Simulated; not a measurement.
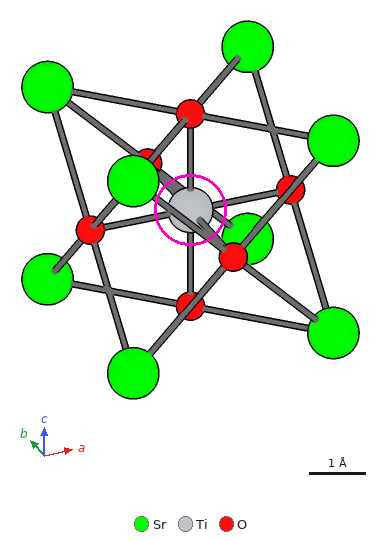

Perfect SrTiO3. Style: ball-and-stick. Shown: the atoms within 3.8 Å of one point, from a free direction.

These are results of DFT, PBEsol, PAW, plane waves, not measurements. Set-up: plane-wave cutoff 420 eV; k-point mesh 1 × 1 × 1; mesh shifted by (0.25, 0.25, 0.25); collinear spin. Fermi-Dirac smearing of 0.01 eV. A uniform background neutralises the charged cell. The axes drawn are those of the host's conventional cell.

A titanium atom is replaced by potassium at the ringed place, in charge state +1. The supercell has 40 sites, and the atoms are relaxed at the host's cell.

### How do the neighbours respond?

In the host the Ti atom has 6 O at 1.95 Å; the K atom ends with 6 O at 2.26 to 2.39 Å. Of the host's atoms, an oxygen atom moves furthest from its site, by 0.96 Å. The K atom itself moves 0.38 Å from where it was put. The cell's net moment is 4.00 μB.

The relaxed defect, seen from the same direction:

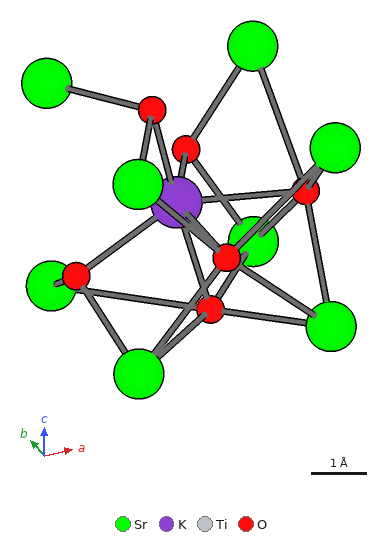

Limits of the set-up: the periodic images lie only 7.8 Å apart, so the values are limited by the cell's size; the cell is charged, on a uniform background, and energies carry no finite-size correction.

The PBEsol relaxation behind this (40 atoms in its input) took 2.2 min (wall time) on 7 threads of Arm Neoverse V2. Launch command: `dft run in.yaml --threads 7 --pin off --max-ram 13300MiB --runs-dir r --events-out ev --progress --plain`. The machine was shared with other jobs. The program was a development build.
